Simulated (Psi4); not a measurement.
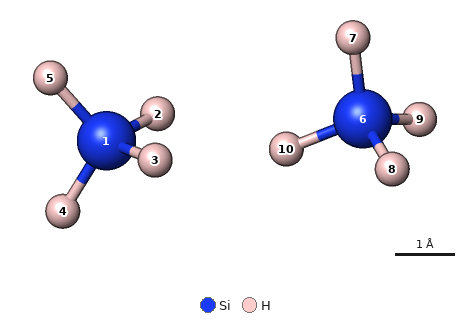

The structure as given in the input (ball-and-stick view, seen at a tilt; atoms are numbered from 1 in the order of the input). Bond lengths as drawn: H–Si 1.48 Å.

## Si$_{2}$H$_{8}$: interaction calculation (part 1 of 2)

Si$_{2}$H$_{8}$, SMILES [SiH4].[SiH4], computed with revPBE/def2-SVP, RKS (Psi4 1.11).

## The program's output
```
Psi4 1.11 release

  //>>>>>>>>>>>>>>>>>>>>>>>>>>>>>>>>>>>//
  //   ManyBody Setup: N-Body Levels 2 //
  //<<<<<<<<<<<<<<<<<<<<<<<<<<<<<<<<<<<//

    Model chemistry "(auto)" (§A):          3
        Number of 1-body computations:      2 (nocp: 0, cp: 2, vmfc_compute: 0)
        Number of 2-body computations:      1 (nocp: 0, cp: 1, vmfc_compute: 0)

    -----------------------------------------------------------------------
                               Psi4 1.11 release

    h
    h
    h

    -----------------------------------------------------------------------

    Memory:     1.5 GiB
    Threads:    1
                ecpint, einsums, f̶o̶r̶t̶e̶, gauxc, gcp, g̶d̶m̶a̶, geometric, g̶p̶u̶_̶d̶f̶c̶c̶,
                i̶n̶t̶e̶g̶r̶a̶t̶o̶r̶x̶x̶, i̶p̶i̶, libefp, m̶d̶i̶, m̶p̶2̶d̶, m̶r̶c̶c̶, ooo,
                o̶p̶e̶n̶f̶e̶r̶m̶i̶o̶n̶p̶s̶i̶4̶, pcmsolver, p̶s̶i̶4̶f̶o̶c̶k̶c̶i̶, p̶s̶i̶x̶a̶s̶,
                p̶y̶e̶i̶n̶s̶u̶m̶s̶, r̶e̶s̶p̶, s̶i̶m̶i̶n̶t̶, s̶n̶s̶m̶p̶2̶,
                v̶2̶r̶d̶m̶_̶c̶a̶s̶s̶c̶f̶

   => Loading Basis Set <=

    Name: DEF2-SVP
    Role: ORBITAL
    Keyword: BASIS

         ---------------------------------------------------------
                                   SCF
                              RKS Reference
                        1 Threads,   1525 MiB Core
         ---------------------------------------------------------

  ==> Geometry <==

    Molecular point group: c1
    Full point group: C1

    Geometry (in Bohr), charge = 0, multiplicity = 1:

       Center              X                  Y                   Z               Mass
    ------------   -----------------  -----------------  -----------------  -----------------
      Gh(SI)          0.000000000000     0.000000000000    -0.000188972612    27.976926534650
      Gh(H)           1.828498998993    -1.300887464765     1.683557005170     1.007825032230
      Gh(H)          -2.515225472984     0.084848703033     1.239660338300     1.007825032230
      Gh(H)          -0.198610215786    -1.398964250676    -2.423762728512     1.007825032230
      Gh(H)           0.885336689777     2.615003012409    -0.499265642346     1.007825032230
         SI          -0.813130254523    -3.681734512968     7.453212119635    27.976926534650
         H           -0.165728981203    -1.187333821886     8.562027821008     1.007825032230
         H           -3.580350706337    -4.100837973072     7.647116917368     1.007825032230
         H            0.539327836206    -5.705026480973     8.848718171501     1.007825032230
         H           -0.046298290074    -3.733002782752     4.754966671400     1.007825032230

  Running in c1 symmetry.

  Rotational constants: A =      1.42302  B =      0.02646  C =      0.02646 [cm^-1]
  Rotational constants: A =  42661.21445  B =    793.15008  C =    793.14930 [MHz]
  Nuclear repulsion =   21.270597821907959

  Charge       = 0
  Multiplicity = 1
  Electrons    = 18
  Nalpha       = 9
  Nbeta        = 9

  ==> Algorithm <==

  SCF Algorithm Type is DF.
  DIIS enabled.
  MOM disabled.
  Fractional occupation disabled.
  Guess Type is SAD.
  Energy threshold   = 1.00e-06
  Density threshold  = 1.00e-06
  Integral threshold = 1.00e-12

  ==> Primary Basis <==

  Basis Set: DEF2-SVP
    Blend: DEF2-SVP
    Number of shells: 40
    Number of basis functions: 76
    Number of Cartesian functions: 78
    Spherical Harmonics?: true
    Max angular momentum: 2

  ==> DFT Potential <==

   => LibXC <=

    Version 7.1.2

   => Composite Functional: REVPBE <=

    revPBE GGA Exchange-Correlation Functional

    Deriv               =              1
    GGA                 =           TRUE
    Meta                =          FALSE

    Exchange Hybrid     =          FALSE
    MP2 Hybrid          =          FALSE

   => Exchange Functionals <=

    1.0000   XC_GGA_X_PBE_R

   => Correlation Functionals <=

    1.0000     XC_GGA_C_PBE

   => LibXC Density Thresholds  <==

    XC_GGA_C_PBE:  1.00E-12
    XC_GGA_X_PBE_R:  1.00E-15

   => Molecular Quadrature <=

    Radial Scheme          =       TREUTLER
    Pruning Scheme         =           NONE
    Nuclear Scheme         =       TREUTLER

    Blocking Scheme        =         OCTREE
    BS radius alpha        =              1
    Pruning alpha          =              1
    Radial Points          =             75
    Spherical Points       =            302
    Total Points           =         217219
    Total Blocks           =           1676
    Max Points             =            256
    Max Functions          =             74
    Weights Tolerance      =       1.00E-15

   => Loading Basis Set <=

    Name: (DEF2-SVP AUX)
    Role: JKFIT
    Keyword: DF_BASIS_SCF

  ==> Integral Setup <==

  DFHelper Memory: AOs need 0.018 GiB; user supplied 0.774 GiB.
  SCF_SUBTYPE=INCORE selected. In-core MEM_DF algorithm will be used.
  Using in-core AOs.

  ==> MemDFJK: Density-Fitted J/K Matrices <==

    J tasked:                   Yes
    K tasked:                    No
    wK tasked:                   No
    Memory [MiB]:               792
    Algorithm:                 Core
    Schwarz Cutoff:           1E-12
    Mask sparsity (%):       7.8255
    Fitting Condition:        1E-10

   => Auxiliary Basis Set <=

  Basis Set: (DEF2-SVP AUX)
    Blend: DEF2-UNIVERSAL-JKFIT
    Number of shells: 124
    Number of basis functions: 400
    Number of Cartesian functions: 470
    Spherical Harmonics?: true
    Max angular momentum: 4

  Cached 100.0% of DFT collocation blocks in 0.343 [GiB].

  Minimum eigenvalue in the overlap matrix is 1.0709306054E-02.
  Reciprocal condition number of the overlap matrix is 2.4237477888E-03.
    Using symmetric orthogonalization.

  ==> Pre-Iterations <==

  SCF Guess: Superposition of Atomic Densities via on-the-fly atomic UHF (no occupation information).

   -------------------------
    Irrep   Nso     Nmo
   -------------------------
     A         76      76
   -------------------------
    Total      76      76
   -------------------------

  ==> Iterations <==

                           Total Energy        Delta E     RMS |[F,P]|

   @DF-RKS iter SAD:  -291.39542165805511   -2.91395e+02   0.00000e+00
   @DF-RKS iter   1:  -291.67839260436068   -2.82971e-01   2.80401e-03 DIIS/ADIIS
   @DF-RKS iter   2:  -291.70063235868770   -2.22398e-02   2.09195e-03 DIIS/ADIIS
   @DF-RKS iter   3:  -291.72055124497189   -1.99189e-02   2.50221e-04 DIIS/ADIIS
   @DF-RKS iter   4:  -291.72083834030076   -2.87095e-04   4.04442e-06 DIIS
   @DF-RKS iter   5:  -291.72083839737462   -5.70739e-08   1.04594e-06 DIIS
   @DF-RKS iter   6:  -291.72083840150577   -4.13115e-09   5.66977e-07 DIIS
  Energy and wave function converged.

  ==> Post-Iterations <==

   Electrons on quadrature grid:
      Ntotal   =   17.9999965400 ; deviation = -3.460e-06

    Orbital Energies [Eh]
    ---------------------

    Doubly Occupied:

       1A    -65.411527     2A     -5.059817     3A     -3.468332
       4A     -3.468323     5A     -3.468322     6A     -0.491799
       7A     -0.311411     8A     -0.311301     9A     -0.311250

    Virtual:

      10A      0.020359    11A      0.024271    12A      0.024980
      13A      0.050365    14A      0.091505    15A      0.183927
      16A      0.185773    17A      0.202305    18A      0.232903
      19A      0.275974    20A      0.279569    21A      0.309750
      22A      0.317869    23A      0.322025    24A      0.360013
      25A      0.373807    26A      0.379834    27A      0.413876
      28A      0.498814    29A      0.501379    30A      0.512238
      31A      0.536938    32A      0.619382    33A      0.841338
      34A      0.842104    35A      0.854136    36A      1.024666
      37A      1.039956    38A      1.050148    39A      1.156236
      40A      1.180222    41A      1.262901    42A      1.273984
      43A      1.278289    44A      1.304617    45A      1.320521
      46A      1.324062    47A      1.573334    48A      1.575243
      49A      1.579216    50A      1.658176    51A      1.700564
      52A      1.705188    53A      1.870104    54A      1.893710
      55A      1.911472    56A      1.916255    57A      1.976967
      58A      1.990767    59A      1.997101    60A      2.115683
      61A      2.116443    62A      2.134812    63A      2.262467
      64A      2.274831    65A      2.282634    66A      2.430520
      67A      2.434582    68A      2.564183    69A      3.018824
      70A      3.037881    71A      3.046512    72A      4.694608
      73A     14.273707    74A     14.278112    75A     14.291726
      76A    103.522518

    Final Occupation by Irrep:
              A
    DOCC [     9 ]
    NA   [     9 ]
    NB   [     9 ]

  @DF-RKS Final Energy:  -291.72083840150577

   => Energetics <=

    Nuclear Repulsion Energy =             21.2705978219079590
    One-Electron Energy =                -445.4658443840333462
    Two-Electron Energy =                 154.7660719286373023
    DFT Exchange-Correlation Energy =     -22.2916637680177097
    Empirical Dispersion Energy =           0.0000000000000000
    VV10 Nonlocal Energy =                  0.0000000000000000
    Total Energy =                       -291.7208384015057732

Computation Completed

Properties will be evaluated at   0.000000,   0.000000,   0.000000 [a0]

Properties computed using the SCF density matrix

 Multipole Moments:

 ------------------------------------------------------------------------------------
     Multipole            Electronic (a.u.)      Nuclear  (a.u.)        Total (a.u.)
 ------------------------------------------------------------------------------------

 L = 1.  Multiply by 2.5417464519 to convert [e a0] to [Debye]
 Dipole X            :         14.6359082          -14.6368737           -0.0009656
 Dipole Y            :         66.2651045          -66.2704842           -0.0053797
 Dipole Z            :       -134.1523586          134.1577993            0.0054406
 Magnitude           :                                                    0.0077119

 ------------------------------------------------------------------------------------

	total time  =          2 seconds =       0.03 minutes

    Psi4 run time: 0:00:02.50

    -----------------------------------------------------------------------
                               Psi4 1.11 release

    h
    h
    h

    -----------------------------------------------------------------------

    Memory:     1.5 GiB
    Threads:    1
                ecpint, einsums, f̶o̶r̶t̶e̶, gauxc, gcp, g̶d̶m̶a̶, geometric, g̶p̶u̶_̶d̶f̶c̶c̶,
                i̶n̶t̶e̶g̶r̶a̶t̶o̶r̶x̶x̶, i̶p̶i̶, libefp, m̶d̶i̶, m̶p̶2̶d̶, m̶r̶c̶c̶, ooo,
                o̶p̶e̶n̶f̶e̶r̶m̶i̶o̶n̶p̶s̶i̶4̶, pcmsolver, p̶s̶i̶4̶f̶o̶c̶k̶c̶i̶, p̶s̶i̶x̶a̶s̶,
                p̶y̶e̶i̶n̶s̶u̶m̶s̶, r̶e̶s̶p̶, s̶i̶m̶i̶n̶t̶, s̶n̶s̶m̶p̶2̶,
                v̶2̶r̶d̶m̶_̶c̶a̶s̶s̶c̶f̶

  ==> Geometry <==
```

Timing: the Psi4 run behind this (10 atoms in its input) took 9 s of wall time on one thread of AMD EPYC 9B45 (Zen 5). The command was `psi4 job.in job.out -n 1`. The host was shared, so the time is rough.
